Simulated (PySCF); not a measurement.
**C5H6, SMILES `C1=CCC=C1`: what the electrons do**

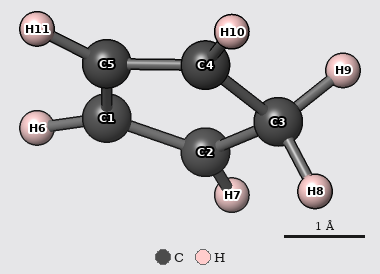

The molecule, with its atoms numbered as below. No frequency check shows the geometry to be a minimum.

Coordinates in Å:

```
C1       0.9851    0.7241    0.0001
C2      -0.2790    1.1654   -0.0003
C3      -1.2123   -0.0001    0.0004
C4      -0.2788   -1.1654   -0.0001
C5       0.9853   -0.7239    0.0000
H6       1.8783    1.3232    0.0006
H7      -0.6171    2.1854   -0.0006
H8      -1.8622   -0.0001    0.8779
H9      -1.8623   -0.0001   -0.8776
H10     -0.6168   -2.1854   -0.0005
H11      1.8785   -1.3229   -0.0002
```

## 1. Bonding charge

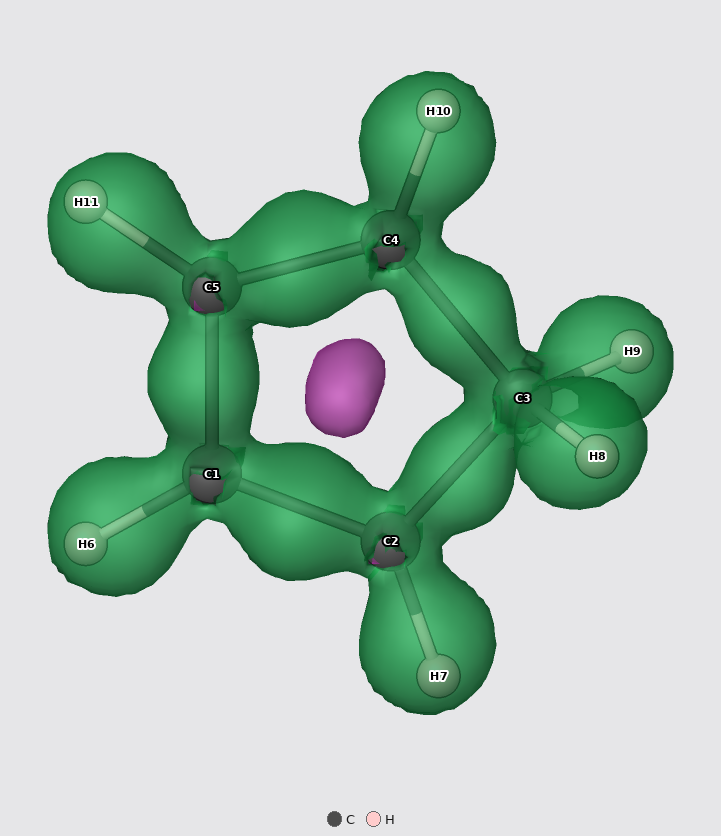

Deformation density (molecule less spherical, spin-averaged free atoms at the same positions), surfaces at ±0.15 e/Å³; green: gain, purple: loss.

Level of theory: PBE/def2-SVPD (PySCF), at a geometry from GFN2-xTB.

Question: Describe the bonding that the map shows.

Answer: C5–H11: +0.69 e/Å³ at the bond critical point (bond length 1.07 Å). C1–H6: +0.69 e/Å³ at the bond critical point (bond length 1.08 Å). C4–H10 and C2–H7: +0.68 e/Å³ at the bond critical point (bond length 1.07 Å). C1–C2 and C4–C5: +0.66 e/Å³ at the bond critical point (bond length 1.34 Å). C3–H8 and C3–H9: +0.61 e/Å³ at the bond critical point (bond length 1.09 Å). C1–C5: +0.51 e/Å³ at the bond critical point (bond length 1.45 Å). C3–C4 and C2–C3: +0.46 e/Å³ at the bond critical point (bond length 1.49 Å). In all, 2.3 electrons gather in the regions of gain relative to the promolecule.

Question: Where do the Hirshfeld charges lie?

Answer: The highest Hirshfeld charge is on H8 and H9 (+0.05 e), the lowest on C3 (−0.06 e).

## 2. Local ionisation energy

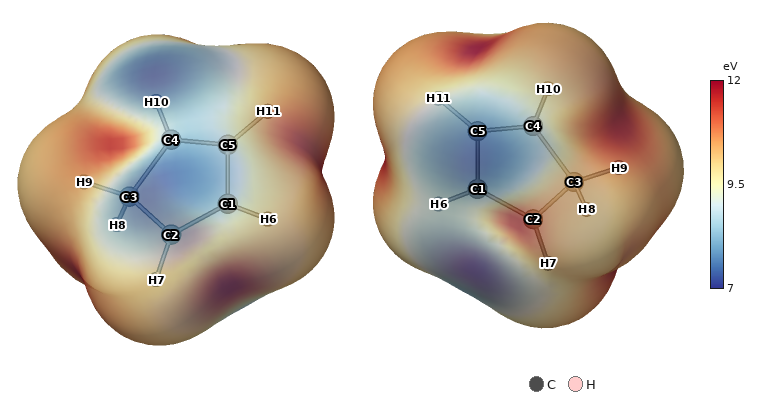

Average local ionisation energy on the surface of electron density 0.001 a.u. (back view left, front view right).

Question: Where are the most loosely bound electrons on this surface?

Answer: The lowest value is 7.3 eV, over C2, off the plane of its three bonds (2.1 Å), and at like points elsewhere. Further minima include 10.1 eV, 1.4 Å from H9, and at like points elsewhere. For comparison, the highest occupied orbital lies at −5.4 eV.

Question: What volume does the surface enclose, and what is the dipole moment?

Answer: About 105 Å³; the dipole moment is 0.5 D.

## 3. Removing or adding an electron

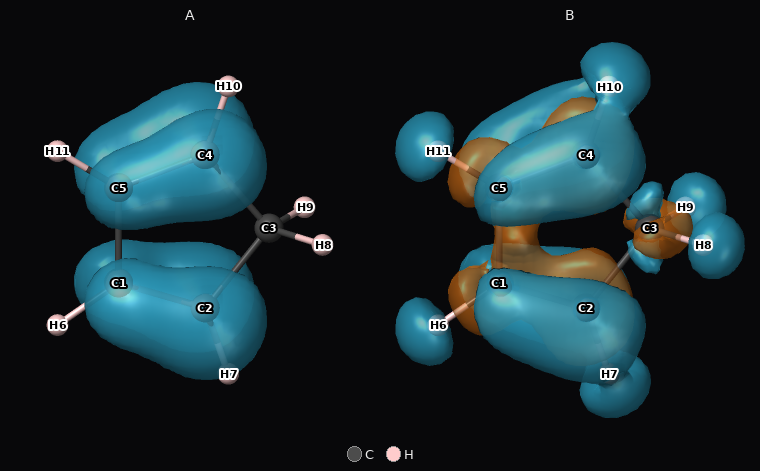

The Fukui function f⁻ from two separate SCF calculations and the density of the HOMO, at ±0.02 e/Å³ (light blue positive, orange negative).

PySCF calculation, LDA (SVWN)/def2-SVPD, gas phase; geometry: GFN2-xTB.

Question: Which panel is which, and how good is the frozen-orbital picture?

Answer: B is f⁻ (it has negative regions), A the HOMO density. The HOMO lies on C2 and C4 (28 % each) and C1 and C5 (15 % each); f⁻ (Hirshfeld-condensed) is largest on C2 and C4 (0.17 each) and C1 and C5 (0.12 each); the vertical ionisation energy is 8.78 eV (the stability of the cation's solution wasn't checked). Relaxation shifts 28 % of the electron between atoms. The orbital energy is −5.55 eV.

## 4. Magnetic shielding

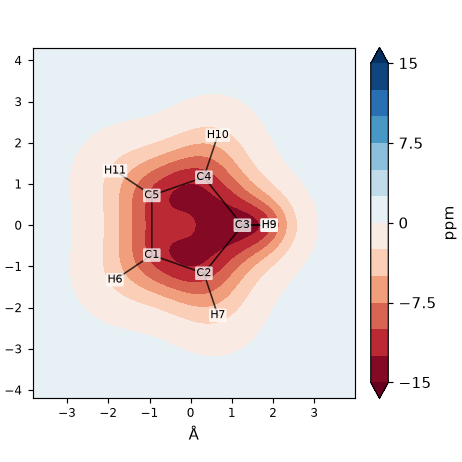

NICSzz (the component normal to the ring) 1.7 Å above the plane of the 5-membered ring C1/C2/C3/C4/C5; GIAO shieldings; atoms are projected onto the map; negative values mean shielding.

Method: PBE0/6-31G*; geometry: GFN2-xTB; program: PySCF.

Question: Is the ring aromatic by this magnetic criterion?

Answer: It is shielded above its centre; an sp³ atom breaks the ring's conjugation, so the values mix its σ bonds and separate π bonds and show no closed π ring current: NICS(0) = −3.5, NICS(1) = −5.6, NICS(1)zz = −11.8 ppm.

Question: What absolute proton shieldings does the same calculation give?

Answer: From 25.8 ppm (H6 and H11) to 29.6 ppm (H8 and H9).

Time and hardware: 3 timed runs behind this (inputs of 11 atoms) took 13 to 60 s of wall time each, on one thread of Arm Neoverse V2. The hosts were shared with other jobs, which can slow a run.
